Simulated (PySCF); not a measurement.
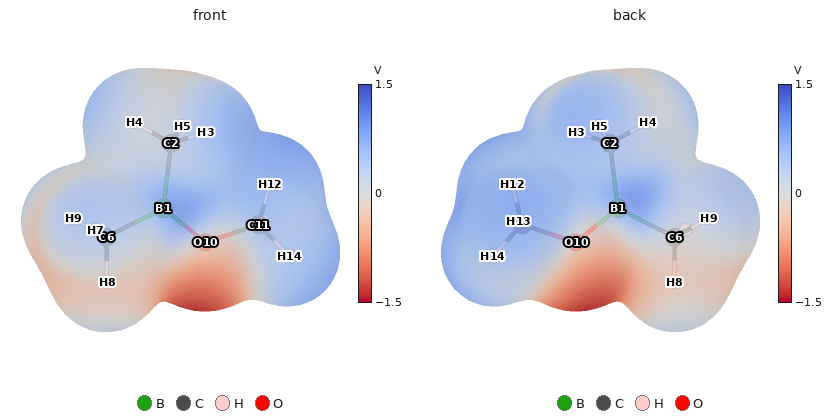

Figure. C3H9BO (BMe2(OMe)). The molecular electrostatic potential painted on the density surface at 0.002 e/bohr³, seen from the front and from behind; the colour scale runs from red (negative) to blue (positive).

Geometry: PBE0-D3(BJ)/def2-SVP.

All numbers below come from B3LYP/def2-SVPD, SCF density, gas phase (PySCF 2.14.0).

Input

```
{"job": {"kind": "uv", "xc": "B3LYP", "basis": "def2-SVPD", "ip": false, "nstates": 10}, "charge": 0, "multiplicity": 1}
B     -0.114936     0.396400    -0.166516
C      1.413355     0.001666    -0.297219
H      1.867760    -0.216769     0.684436
H      2.011091     0.791830    -0.773041
H      1.531699    -0.915739    -0.900235
C     -0.676574     1.755271    -0.727741
H     -0.190427     2.601301    -0.210428
H     -1.765199     1.854991    -0.612783
H     -0.416707     1.872881    -1.793472
O     -1.015793    -0.423478     0.437704
C     -0.715751    -1.677508     0.984914
H      0.344229    -1.777678     1.268461
H     -0.958825    -2.477752     0.266109
H     -1.333370    -1.829247     1.883031
```

Command:

```sh
OMP_NUM_THREADS=1 python probes_run.py task.json out
```

Q: Which sites attract a positive test charge, and which a negative one?

A: A positive charge is drawn to the negative regions and a negative charge to the positive ones. The most negative region (about −1.3 V) lies over O10, the most positive (about +0.9 V) over B1. O10 is a likely acceptor of a hydrogen bond.

Cost: the TDDFT B3LYP/def2-SVPD run behind this (14 atoms in its input) took 19 s on one thread of Arm Neoverse V2, with a peak memory of 0.84 GiB. The host was shared with other jobs, which can slow a run.
